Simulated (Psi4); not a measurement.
# [NO2]− (nitrite) at M08-HX-D3(0)/cc-pV(D+d)Z

Aim: the adiabatic electron affinity of [NO2]− (nitrite) at M08-HX-D3(0)/cc-pV(D+d)Z, from 2 runs. The job is set up through a Python script.

Program for the calculation: Psi4 1.11.

2 further runs of the same task are left out: 2 set aside as unsound or not needed.

## Step 1: The molecule

[NO2]−: 3 atoms, total charge -1, spin state singlet. SMILES: `O=N[O-]`. Geometry: relaxed at GFN2-xTB. The run starts from this shape.

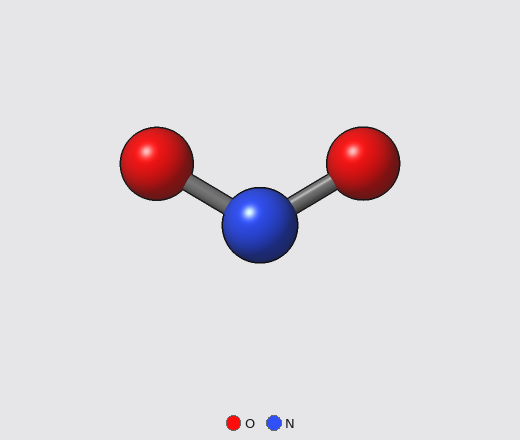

The structure, seen from a chosen angle (oxygen red, nitrogen blue).

## Step 2: A geometry optimisation at M08-HX-D3(0)/cc-pV(D+d)Z

run.py

```python
import psi4

psi4.set_memory(1600000000)
psi4.set_num_threads(1)
psi4.core.set_output_file('psi4.out', False)

geom = psi4.geometry("""
-1 1
O      0.332300     1.015250     0.295330
N      0.330220    -0.248730     0.154080
O     -0.662520    -0.766520    -0.449410
symmetry c1
""")

psi4.set_options({
    'basis': 'cc-pV(D+d)Z',
    'scf_type': 'pk',
    'geom_maxiter': 40,
})

e = psi4.optimize("m08-hx-d3zero2b", molecule=geom)
print('E =', round(e, 9))
print(geom.to_string(dtype='xyz', units='Angstrom'))
```

Started as:

```console
$ python run.py
```

psi4.out:

```text
[...]
  Running in c1 symmetry.
[...]
  Nuclear repulsion =   62.188361105263098
[...]
  Multiplicity = 1
[...]
  Nalpha       = 12
  Nbeta        = 12
[...]
    Number of basis functions: 42
[...]
   @RKS iter   1:  -204.92479145232326   -5.87469e-01   1.38233e-02 ADIIS/DIIS
[...]
   @RKS iter   9:  -205.04753794544769   -4.26326e-13   1.01216e-09 DIIS
[...]
    Orbital Energies [Eh]
    ---------------------
    Doubly Occupied:
       1A    -19.332264     2A    -19.332206     3A    -14.592833
       4A     -0.998905     5A     -0.810816     6A     -0.408850
       7A     -0.264614     8A     -0.263961     9A     -0.258112
      10A     -0.062269    11A     -0.061291    12A     -0.012858
[...]
  @RKS Final Energy:  -205.04753794544769
   => Energetics <=
    Nuclear Repulsion Energy =             63.3139019527924418
    One-Electron Energy =                -414.1120608289220968
    Two-Electron Energy =                 157.8374604752844448
    DFT Exchange-Correlation Energy =     -12.0868394781129886
    Empirical Dispersion Energy =          -0.0000000664895037
    VV10 Nonlocal Energy =                  0.0000000000000000
    Total Energy =                       -205.0475379454476865
[...]
 Multipole Moments:
 ------------------------------------------------------------------------------------
     Multipole            Electronic (a.u.)      Nuclear  (a.u.)        Total (a.u.)
 ------------------------------------------------------------------------------------
 L = 1.  Multiply by 2.5417464519 to convert [e a0] to [Debye]
 Dipole X            :          0.1213082           -0.0027034            0.1186048
 Dipole Y            :         -0.0833655            0.0018583           -0.0815071
 Dipole Z            :         -0.0000000           -0.0000000           -0.0000000
 Magnitude           :                                                    0.1439114
[...]
  -Total Gradient:
     Atom            X                  Y                   Z
    ------   -----------------  -----------------  -----------------
       1       -0.000029411263     0.000188179495     0.000000000000
       2       -0.000103847199     0.000079059361    -0.000000000000
       3       -0.000192975917    -0.000042874752     0.000000000000
[...]
    Final optimized geometry and variables:
    Molecular point group: c1
    Full point group: Cs
    Geometry (in Angstrom), charge = -1, multiplicity = 1:
    O            0.434775059983     0.988963353852     0.000000000000
    N            0.380169733671    -0.261328454286     0.000000000000
    O           -0.767602401764    -0.760178032276    -0.000000000000
[...]
```

Standard output:

```text
Some dependencies such as QCElemental have not yet finished migration to pydantic v2. If issues are encountered please downgrade pydantic or upgrade QCElemental as appropriate
Optimizer: Optimization complete!
E = -205.047537945
3
-1 1 NO2
O                     0.434775059983     0.988963353852     0.000000000000
N                     0.380169733671    -0.261328454286     0.000000000000
O                    -0.767602401764    -0.760178032276     0.000000000000
```

It took 14 s on 1 thread of Intel Xeon 6975P-C (Granite Rapids), shared host; peak memory 0.46 GiB.

The path in brief:

```
step  energy from the first frame kept (eV)  largest force (eV/Å)
   0                                 0.0000                1.4910
   1                                -0.0172                0.9464
   2                                -0.0351                0.3445
   3                                -0.0360                0.0102
```

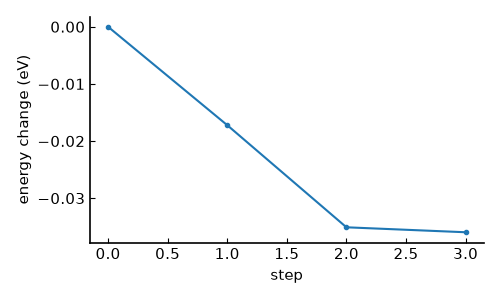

Energy along the run.

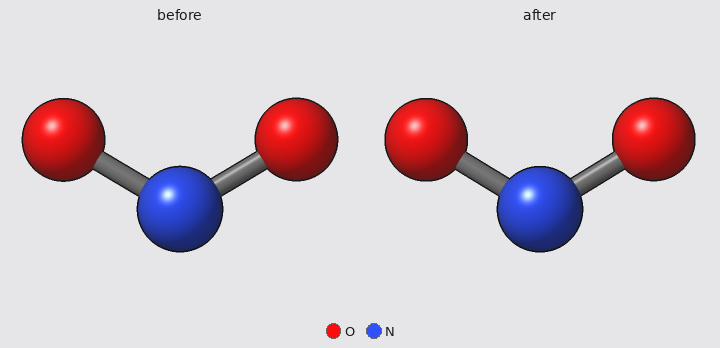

Before and after, at one scale.

After the run. Bond lengths: O1–N2 1.251 Å, N2–O3 1.251 Å. Angles: O1–N2–O3 116.0°.

## Step 3: Doublet [NO2]2− at the same level

job.py

```python
import psi4

psi4.set_memory(1600000000)
psi4.set_num_threads(1)
psi4.core.set_output_file('run.log', False)

m = psi4.geometry("""
-2 2
O      0.62795599     1.91854445     0.55809282
N      0.62402536    -0.47003158     0.29116900
O     -1.25198135    -1.44851287    -0.84926182
units au
symmetry c1
""")

options = {'reference': 'uks', 'scf_type': 'pk', 'geom_maxiter': 40}
psi4.set_options(options)

energy_value, wavefunction = psi4.optimize("m08-hx-d3/cc-pV(D+d)Z", molecule=m, return_wfn=True)
print(f'total energy {energy_value:.8f} hartree = {energy_value * 27.211386:.5f} eV')
print(m.to_string(dtype='xyz', units='Angstrom'))
```

Started as:

```console
$ python job.py
```

run.log:

```text
[...]
  Running in c1 symmetry.
[...]
  Nuclear repulsion =   62.188361105252966
[...]
  Multiplicity = 2
[...]
  Nalpha       = 13
  Nbeta        = 12
[...]
    Number of basis functions: 42
[...]
   @UKS iter   1:  -204.46610128118007   -1.28779e-01   1.73521e-02 DIIS/ADIIS
[...]
   @UKS iter   9:  -204.70086484397874   -2.27374e-13   1.44682e-09 DIIS
[...]
   @S^2 Observed:                7.534116742E-01
[...]
    Orbital Energies [Eh]
    ---------------------
    Alpha Occupied:
       1A    -18.986134     2A    -18.986105     3A    -14.215507
       4A     -0.559827     5A     -0.421957     6A     -0.116995
       7A      0.095881     8A      0.097605     9A      0.111662
      10A      0.229734    11A      0.273681    12A      0.296638
      13A      0.377574
    Alpha Virtual:
      14A      0.841847    15A      0.877792    16A      1.343412
      17A      1.350062    18A      1.353199    19A      1.500268
      20A      1.546754    21A      1.586029    22A      1.611049
      23A      1.614969    24A      1.656968    25A      1.725256
[...]
  @UKS Final Energy:  -204.70086484397874
   => Energetics <=
    Nuclear Repulsion Energy =             57.4663480067664167
    One-Electron Energy =                -410.7008428508913767
    Two-Electron Energy =                 160.7624149306931827
    DFT Exchange-Correlation Energy =     -12.2287847976494071
    Empirical Dispersion Energy =          -0.0000001328975280
    VV10 Nonlocal Energy =                  0.0000000000000000
    Total Energy =                       -204.7008648439787351
[...]
 Multipole Moments:
 ------------------------------------------------------------------------------------
     Multipole            Electronic (a.u.)      Nuclear  (a.u.)        Total (a.u.)
 ------------------------------------------------------------------------------------
 L = 1.  Multiply by 2.5417464519 to convert [e a0] to [Debye]
 Dipole X            :          0.0959005           -0.0030999            0.0928006
 Dipole Y            :         -0.0658666            0.0021308           -0.0637358
 Dipole Z            :         -0.0000000            0.0000000           -0.0000000
 Magnitude           :                                                    0.1125798
[...]
  -Total Gradient:
     Atom            X                  Y                   Z
    ------   -----------------  -----------------  -----------------
       1        0.000093155565    -0.000259478128     0.000000000000
       2       -0.000213988944     0.000155623548     0.000000000000
       3        0.000267730398     0.000002806538    -0.000000000000
[...]
    Final optimized geometry and variables:
    Molecular point group: c1
    Full point group: Cs
    Geometry (in Bohr), charge = -2, multiplicity = 2:
    O            0.877283355317     2.048640061464    -0.000000000000
    N            0.823764155440    -0.566243336821    -0.000000000000
    O           -1.598464474766    -1.552910791342     0.000000000000
[...]
```

Standard output:

```text
Some dependencies such as QCElemental have not yet finished migration to pydantic v2. If issues are encountered please downgrade pydantic or upgrade QCElemental as appropriate
Optimizer: Optimization complete!
total energy -204.70086484 hartree = -5570.19425 eV
3
-2 2 NO2
O                     0.464238358934     1.084093633392     0.000000000000
N                     0.435917218026    -0.299643069539     0.000000000000
O                    -0.845870972112    -0.821765000982     0.000000000000
```

Wall time 24 s (1 thread of Intel Xeon 6975P-C (Granite Rapids), shared host); peak memory 0.46 GiB.

The path in brief:

```
step  energy from the first frame kept (eV)  largest force (eV/Å)
   0                                 0.0000                7.2845
   1                                -0.5577                1.5385
   2                                -0.6001                0.8560
   3                                -0.6151                0.1109
   4                                -0.6153                0.0142
```

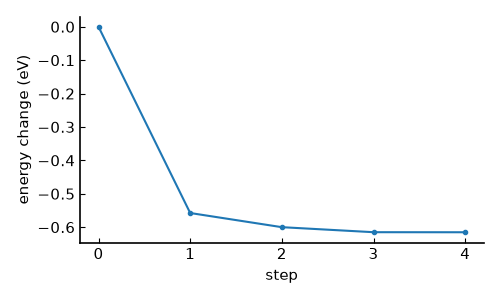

Energy along the run.

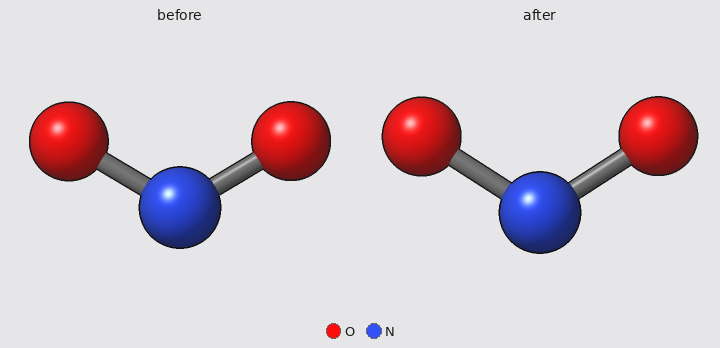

Before and after, at one scale.

After the run. Bond lengths: O1–N2 1.384 Å, N2–O3 1.384 Å. Angles: O1–N2–O3 113.3°.

## Step 4: Results

Level: M08-HX-D3(0)/cc-pV(D+d)Z.

```
                                                                quantity          value
                                 singlet [NO2]−: total energy at the end  -205.04754 Eh
                                             singlet [NO2]−: HOMO energy       -0.35 eV
                                             singlet [NO2]−: LUMO energy        8.35 eV
   singlet [NO2]−: HOMO–LUMO gap (to an unbound level, set by the basis)        8.70 eV
                                       singlet [NO2]−: dispersion energy    0.00 kJ/mol
                                doublet [NO2]2−: total energy at the end  -204.70086 Eh
                     doublet [NO2]2−: HOMO energy (highest over α and β)       10.27 eV
                      doublet [NO2]2−: LUMO energy (lowest over α and β)       17.08 eV
                                      doublet [NO2]2−: dispersion energy    0.00 kJ/mol
                                                   doublet [NO2]2−: ⟨S²⟩          0.753
adiabatic electron affinity (to the doublet dianion, no zero-point term)      -9.433 eV
```

In words: The adiabatic electron affinity (to the doublet dianion, no zero-point term) is −9.43 eV (−218 kcal/mol). A negative value puts this state of the anion above the relaxed parent: the electron is not bound at this level, and such a value depends on the basis. The optimisation (singlet [NO2]−) took 4 steps and changed the energy by -0.036 eV. The optimisation (doublet [NO2]2−) took 5 steps and changed the energy by -0.615 eV. The HOMO (doublet [NO2]2−) lies at positive energy, 10.27 eV; only total energies tell whether the electron is bound.
